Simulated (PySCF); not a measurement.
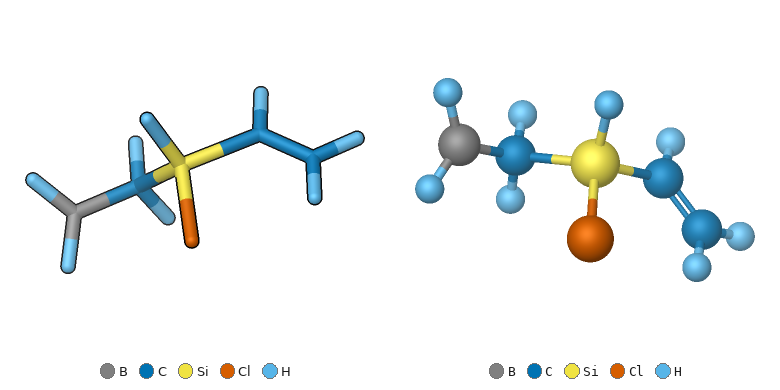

Two views of one molecule.

The computed structure is the end point of a GFN2-xTB optimisation. No frequency run is at hand to confirm it as a minimum.

What is the molecular formula?

C₃H₈BClSi, 14 atoms: 3 carbon, 8 hydrogen, 1 boron, 1 chlorine and 1 silicon.

Give the symmetry (Schoenflies symbol).

C1.

Describe its rings.

It has no ring.

Name some functional groups or characteristic bonds that it holds.

Among them: alkene, Si–H bond, B–H bond.

More results for the same structure follow; atom numbers are the same in all pictures, views and colours differ.

Spin–spin coupling

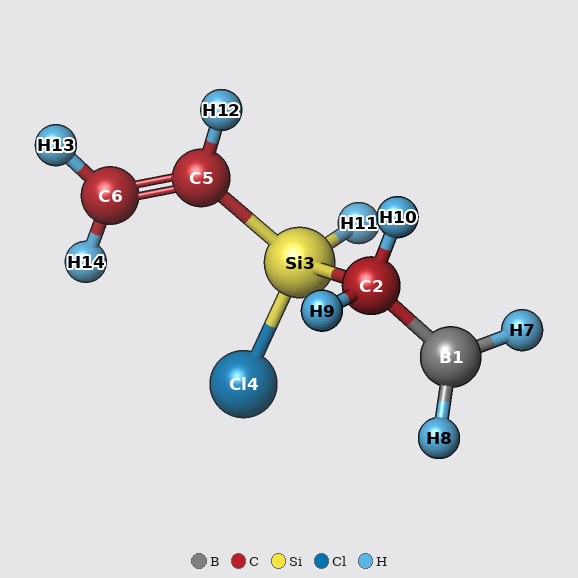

No frequency run is at hand to confirm it as a minimum. Properties computed with B3LYP/pcJ-1 indirect spin-spin coupling, non-relativistic, gas phase (PySCF 2.14.0). Isotopes: 11B, 13C, 1H, 29Si.

Give the spin–spin coupling constants of these pairs, with the number of bonds between them: B1/C2, Si3/C5, Si3/H9, Si3/H10, Si3/H12, B1/C5, Si3/H13.

| pair | bonds apart | J (Hz) |
| --- | --- | --- |
| B1, C2 | 1 | 46.4 |
| Si3, C5 | 1 | −72.8 |
| Si3, H9 | 2 | 11.6 |
| Si3, H10 | 2 | 8.0 |
| Si3, H12 | 2 | −20.4 |
| B1, C5 | 3 | 2.9 |
| Si3, H13 | 3 | −23.3 |

Electronic properties

No frequency run is at hand to confirm it as a minimum. Properties computed with B3LYP/pcJ-1, gas phase (PySCF 2.14.0).

Estimate the dipole moment.

2.14 D.

Quadrupole coupling

No frequency run is at hand to confirm it as a minimum. Electric field gradients from the ground-state density, B3LYP/pcJ-1 (PySCF 2.14.0), non-relativistic apart from any core potentials.

Give the largest field-gradient component, the quadrupole coupling constant and the asymmetry for 11B at B1 (Q = 40.59 mb), 35Cl at Cl4 (Q = −81.7 mb), 2H at H7 (Q = 2.86 mb), 2H at H8 (Q = 2.86 mb), 2H at H9 (Q = 2.86 mb), 2H at H10 (Q = 2.86 mb).

```
atom  V_zz (a.u.)  e²qQ/h (MHz)     η
  B1        0.603          5.75  0.03
 Cl4        2.021         −38.8  0.05
  H7        0.233         0.157  0.13
  H8        0.233         0.157  0.12
  H9        0.304         0.204  0.03
 H10        0.309         0.208  0.03
```

The geometry is semi-empirical. Around B, Si such bond lengths and angles can be off by a tenth of an ångström or more and by several degrees, and values that hang on the shape move with them.

Time and hardware: the B3LYP/pcJ-1 indirect spin-spin coupling run behind this (14 atoms in its input) took 69 s (wall time) on one thread of Arm Neoverse V1, with a peak memory of 1.1 GiB. The host was shared with other jobs, which can slow a run.
